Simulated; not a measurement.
## Run report: InHOF, geometry relaxation

- system: InHOF, multiplicity 2
- method: B3LYP/def2-SVP, UKS, core potentials def2-SVP

Figures and captions count atoms from 1; the log counts them from 0 in places.

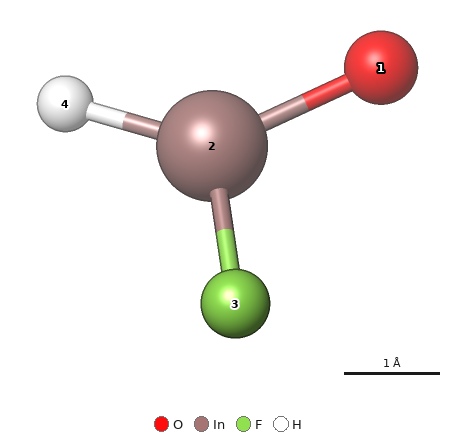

*The starting structure (ball-and-stick view, seen at a tilt; atoms are numbered from 1 in the order of the input). Sticks mark near contacts.*

### The input
```yaml
crystal:
  periodic: [false, false, false]
  atoms:
    - symbol: O
      position_ang: [-1.279500, -0.345900, -0.577400]
    - symbol: In
      position_ang: [0.480100, 0.042500, 0.210000]
    - symbol: F
      position_ang: [1.185900, -1.654700, 0.841500]
    - symbol: H
      position_ang: [1.388500, 1.454700, 0.410200]
basis:
  gaussian: {orbitals: def2-SVP}
magnetization: {spin_polarized: true, initial_magnetization: 1}
hamiltonian: {xc: {name: B3LYP}}
relax: {}
```

Machine: 1 thread of Arm Neoverse V2, 24 GiB of memory available, shared host.

Launched with:
```bash
dft run run.yaml --threads 1 --pin off --max-ram 3480MiB --events-out events.jsonl --progress --plain --runs-dir runs
```

### The program's output
```
The last accepted step is kept in runs//last_step.txt (removed where the run ends without a failure and the disk answers)
Functional definition: B3LYP
  name "B3LYP"
  parameter a0 = 0.2
  parameter ax = 0.72
  parameter ac = 0.81
  exchange = (1 - a0 - ax)*slater_x + ax*b88_x + a0*exact_x
  correlation = (1 - ac)*vwn_rpa_c + ac*lyp_c
696 factors; integrals over basis functions are off by at most 3.4e-4 eV
mean field evaluation 1: about -9937.4662 eV, gradient 5.1e1 eV
mean field evaluation 2: about -9768.4794 eV, gradient 1.3e2 eV
mean field evaluation 4: about -9948.9437 eV, gradient 1.0e1 eV
mean field evaluation 8: about -9950.0067 eV, gradient 3.6e-1 eV
mean field evaluation 16: about -9950.0354 eV, gradient 3.2e-3 eV
mean field evaluation 32: about -9950.0354 eV, gradient 2.2e-5 eV
mean field -9950.03537200 eV, -365.6570555448 hartree, gradient 7.6e-7 eV, S^2 0.754953; 4 other end points of the search recorded, 0 dependent functions left out
the calculation of the forces begins
reference -9950.03560400 eV, -365.6570640706 hartree; 20, 19 occupied and 39, 40 virtual orbitals, 696 factors
relax step   1: F+E_penalty+E_count = -9950.03537200 eV  Δ(F+E_penalty+E_count) = +0.000e0 eV  max|allowed force component| = 1.080e0 eV/Å  Δτ_max = 0.0000 Å  (130 SCF iters, accepted)
these checks for a lower state are left out or cut short: starts, cluster_reference, orbital_swaps, neighbouring_geometries, increment
696 factors; integrals over basis functions are off by at most 3.5e-4 eV
mean field -9950.07772595 eV, -365.6586120237 hartree, gradient 2.7e-6 eV, S^2 0.755565; 0 other end points of the search recorded, 0 dependent functions left out
the calculation of the forces begins
reference -9950.07795766 eV, -365.6586205390 hartree; 20, 19 occupied and 39, 40 virtual orbitals, 696 factors
relax step   2: F+E_penalty+E_count = -9950.07772595 eV  Δ(F+E_penalty+E_count) = -4.235e-2 eV  max|allowed force component| = 1.683e-1 eV/Å  Δτ_max = 0.0442 Å  (59 SCF iters, accepted)
these checks for a lower state are left out or cut short: starts, cluster_reference, orbital_swaps, neighbouring_geometries, increment
696 factors; integrals over basis functions are off by at most 3.5e-4 eV
mean field evaluation 64: about -9950.0593 eV, gradient 5.7e-3 eV
mean field -9950.07941987 eV, -365.6586742740 hartree, gradient 5.2e-6 eV, S^2 0.755673; 0 other end points of the search recorded, 0 dependent functions left out
the calculation of the forces begins
reference -9950.07965150 eV, -365.6586827863 hartree; 20, 19 occupied and 39, 40 virtual orbitals, 696 factors
relax step   3: F+E_penalty+E_count = -9950.07941987 eV  Δ(F+E_penalty+E_count) = -1.694e-3 eV  max|allowed force component| = 5.297e-2 eV/Å  Δτ_max = 0.0157 Å  (57 SCF iters, accepted)
these checks for a lower state are left out or cut short: starts, cluster_reference, orbital_swaps, neighbouring_geometries, increment
696 factors; integrals over basis functions are off by at most 3.5e-4 eV
mean field -9950.07956955 eV, -365.6586797749 hartree, gradient 6.6e-6 eV, S^2 0.755673; 0 other end points of the search recorded, 0 dependent functions left out
the calculation of the forces begins
reference -9950.07980118 eV, -365.6586882870 hartree; 20, 19 occupied and 39, 40 virtual orbitals, 696 factors
relax step   4: F+E_penalty+E_count = -9950.07956955 eV  Δ(F+E_penalty+E_count) = -1.497e-4 eV  max|allowed force component| = 8.912e-3 eV/Å  Δτ_max = 0.0071 Å  (47 SCF iters, accepted)
696 factors; integrals over basis functions are off by at most 3.5e-4 eV
mean field evaluation 96: about -9950.0786 eV, gradient 1.3e-1 eV
```

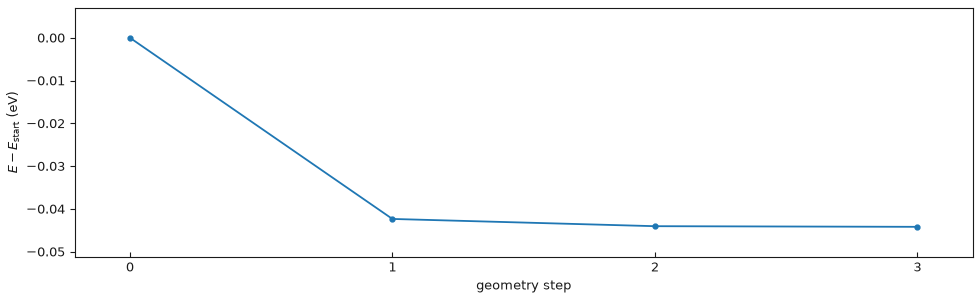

*Progress of the relaxation, step by step (the first geometry is step 0 here and step 1 in the log).*

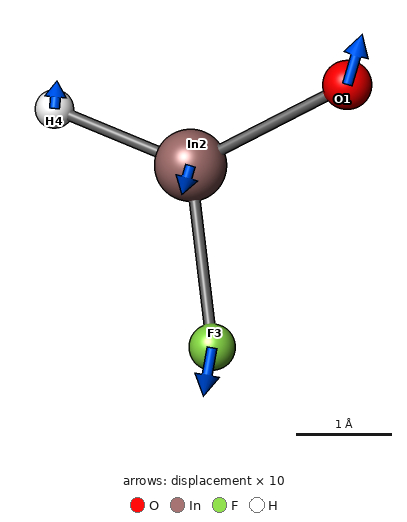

*The starting structure with the displacements as blue arrows, magnified 10 times (ball-and-stick view, seen at a tilt). The two geometries are laid on each other by the best rigid fit.*

The atom that moves furthest after the best rigid fit is O1 (0.057 Å). Largest moves by element: O 0.057 Å, F 0.054 Å, In 0.034 Å, H 0.031 Å. Among the contacts that change: O1–In2 1.966 → 2.028 Å, In2–F3 1.944 → 1.964 Å, In2–H4 1.691 → 1.704 Å. Among the angles that change: O1–In2–H4 133.9° → 129.8°, F3–In2–H4 119.7° → 121.8°. The energy falls by 0.044 eV in 3 geometry steps. The largest force component goes from 1.1 to 0.0089 eV/Å. (Atoms are counted from 1 in the order of the input.)

```
mean field -9950.07956955 eV, -365.6586797749 hartree, gradient 6.6e-6 eV, S^2 0.755673; 5 other end points of the search recorded, 0 dependent functions left out
the calculation of the forces begins
reference -9950.07980118 eV, -365.6586882870 hartree; 20, 19 occupied and 39, 40 virtual orbitals, 696 factors
Total energy: -9950.07980118 eV, -365.6586882870 hartree
Atom 0 at    -1.318313    -0.312706    -0.601894 Å, force     0.003774     0.001662     0.001549 eV/Å
Atom 1 at     0.502939     0.022743     0.224481 Å, force     0.000600    -0.008546     0.001743 eV/Å
Atom 2 at     1.218747    -1.691287     0.863656 Å, force    -0.002909     0.008912    -0.002928 eV/Å
Atom 3 at     1.371627     1.477850     0.398057 Å, force    -0.001464    -0.002028    -0.000363 eV/Å
Dipole moment:     0.212656     0.596939     0.001493 e Å
```

### Trajectory as extended XYZ (Å, eV, eV/Å), 4 frames, from step=1 to step=4
```
4
Properties=species:S:1:pos:R:3:forces:R:3 step=1 energy=-9950.03537
O    -1.2795   -0.3459   -0.5774   -1.0804  -0.1905  -0.4917
In    0.4801    0.0425    0.2100    0.8185   0.5440   0.3045
F     1.1859   -1.6547    0.8415    0.2182  -0.4781   0.1873
H     1.3885    1.4547    0.4102    0.0437   0.1247  -0.0001
4
Properties=species:S:1:pos:R:3:forces:R:3 step=2 energy=-9950.07773
O    -1.3169   -0.3338   -0.5976   -0.1381  -0.0005  -0.0669
In    0.4920    0.0364    0.2168    0.1683   0.0055   0.0807
F     1.2094   -1.6777    0.8568    0.0037   0.0008   0.0016
H     1.3906    1.4717    0.4083   -0.0339  -0.0058  -0.0155
4
Properties=species:S:1:pos:R:3:forces:R:3 step=3 energy=-9950.07942
O    -1.3197   -0.3189   -0.6015    0.0041   0.0093   0.0004
In    0.5003    0.0276    0.2224    0.0067  -0.0530   0.0123
F     1.2170   -1.6873    0.8621   -0.0107   0.0272  -0.0098
H     1.3774    1.4752    0.4013   -0.0001   0.0164  -0.0028
4
Properties=species:S:1:pos:R:3:forces:R:3 step=4 energy=-9950.07957
O    -1.3183   -0.3127   -0.6019    0.0038   0.0017   0.0015
In    0.5029    0.0227    0.2245    0.0006  -0.0085   0.0017
F     1.2187   -1.6913    0.8637   -0.0029   0.0089  -0.0029
H     1.3716    1.4779    0.3981   -0.0015  -0.0020  -0.0004
```

### Key numbers

| quantity | value |
| --- | --- |
| outcome | converged |
| total energy | −365.658688 hartree |
| basis functions | 59 |
| largest force | 0.010 eV/Å |
| ⟨S²⟩ | 0.756 |
| SCF solution under orbital rotations | stable |
| dipole moment | 3.04 D |
| wall time | 21 s |
| peak memory | 0.16 GiB |
